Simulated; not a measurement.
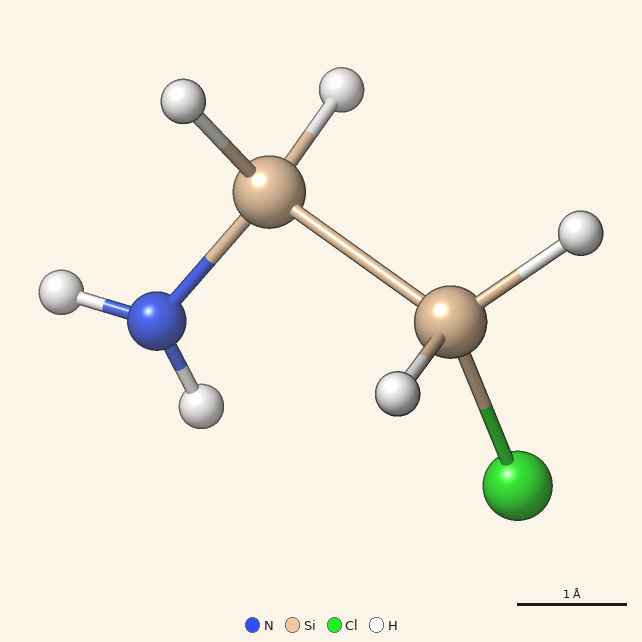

The structure as it stands in the input.

The calculation was set up as follows.

```yaml
crystal:
  periodic: [false, false, false]
  atoms:
    - {symbol: N, position_ang: [-1.495793, 0.818167, -0.284518]}
    - {symbol: Si, position_ang: [0.132335, 0.560347, -0.770305]}
    - {symbol: Si, position_ang: [1.071266, -0.819573, 0.871908]}
    - {symbol: Cl, position_ang: [-0.311523, -2.325320, 1.231217]}
    - {symbol: H, position_ang: [-2.043688, 0.029913, 0.023216]}
    - {symbol: H, position_ang: [-2.070060, 1.499202, -0.754657]}
    - {symbol: H, position_ang: [0.829836, 1.873964, -0.823536]}
    - {symbol: H, position_ang: [0.333814, -0.092683, -2.100521]}
    - {symbol: H, position_ang: [1.300767, -0.123056, 2.162969]}
    - {symbol: H, position_ang: [2.336245, -1.472260, 0.447128]}
basis:
  gaussian: {orbitals: "6-31G*"}
hamiltonian: {xc: {name: BLYP}, dispersion: d3bj}
md: {timestep: 1 fs, n_steps: 20, ensemble: nve, temperature: 700, initial_velocities: maxwell_boltzmann, seed: 289}
```

Command:

```sh
dft run in.yaml --threads 2 --pin off --events-out ev --progress --plain --max-ram 4352MiB
```

Result (its end):

```
mean field -29864.17776719 eV, -1097.4882902774 hartree, gradient 1.6e-5 eV, S^2 0.000000; 1 other end points of the search recorded, 0 dependent functions left out
the calculation of the forces begins
reference -29864.17812300 eV, -1097.4883033531 hartree; 29, 29 occupied and 55, 55 virtual orbitals, 1087 factors
md step    20: t =    20.00 fs  T =   438.2 K  F+E_penalty+E_count = -29864.73278303 eV  E_kin = 0.453147 eV  conserved = -29864.27963630 eV  (28 SCF iters, 3 dispersion substeps)
Total energy: -29864.73313884 eV, -1097.5086998092 hartree
Atom 0 at    -1.539857     0.851164    -0.265979 Å, force     0.060116     1.063915    -1.531198 eV/Å
Atom 1 at     0.130705     0.541856    -0.750356 Å, force    -0.221081    -0.264478    -0.538786 eV/Å
Atom 2 at     1.147031    -0.784669     0.901457 Å, force    -1.394907     0.671425     1.605182 eV/Å
Atom 3 at    -0.353234    -2.328986     1.183892 Å, force     0.505590     0.356365    -0.134369 eV/Å
Atom 4 at    -1.981826     0.264628     0.411228 Å, force    -0.173663    -0.744618     0.779952 eV/Å
Atom 5 at    -2.246354     1.054345    -1.013741 Å, force     0.796385    -0.100127     0.587029 eV/Å
Atom 6 at     0.841052     1.737960    -1.399556 Å, force    -0.337927    -0.244433     0.628623 eV/Å
Atom 7 at     0.325418    -0.519496    -1.808492 Å, force    -0.160302     0.051918    -0.177612 eV/Å
Atom 8 at     1.381886    -0.250105     2.332879 Å, force    -0.101236    -0.164868    -0.731079 eV/Å
Atom 9 at     2.380408    -1.359137     0.459885 Å, force     1.027025    -0.625100    -0.487743 eV/Å
Dipole moment:    -0.003993     0.301744    -0.167236 e Å
```

The run converged.

Time and hardware: the calculation behind this (10 atoms in its input) needed 37 s on 2 threads of Arm Neoverse V1. The host was shared, and the program was a development build.
